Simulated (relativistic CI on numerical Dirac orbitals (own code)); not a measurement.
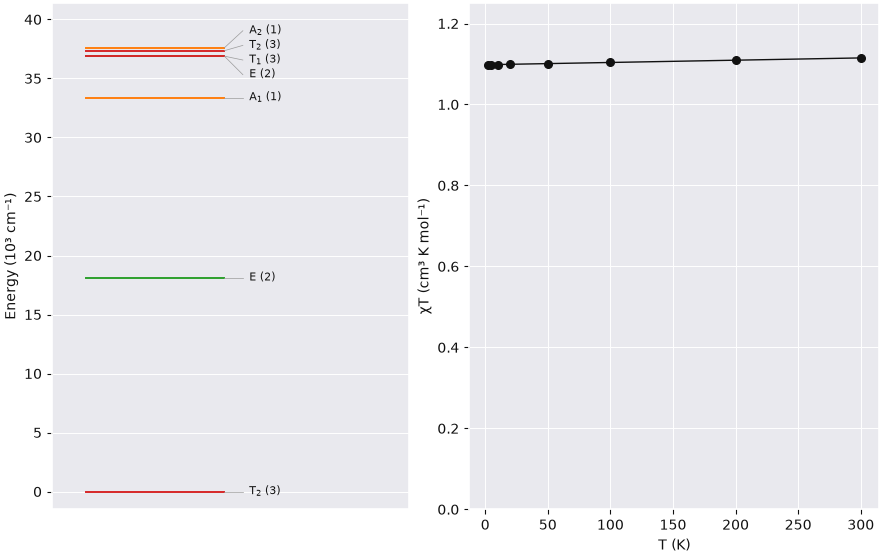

Cu³⁺ (3d⁸) in a field of Oh symmetry with 10Dq = 37,100 cm⁻¹. Labels give the double-group representation and, in brackets, the degeneracy; the lowest 7 of 20 levels are drawn. Method of calculation: Dirac CI, KLI exchange-only orbitals, Breit term, model QED, valence Slater integrals scaled by 0.8 (in-house radial CI code). One open-shell configuration in a parametric field without covalency; powder susceptibility by Van Vleck's formula.

**What are the ground level and the first gap?**

The free ion's lowest level is ³F₄. The ground level is T₂, a triplet, with total spin S = 1.00 (from expectation values). The next level lies at 18,100 cm⁻¹ (E). The field lowers the ground state by 43,200 cm⁻¹ against the free ion. χT is 1.10 cm³ K mol⁻¹ at 2 K, 1.10 at 50 K and 1.11 at 300 K, an effective moment of 2.99 μB at room temperature.
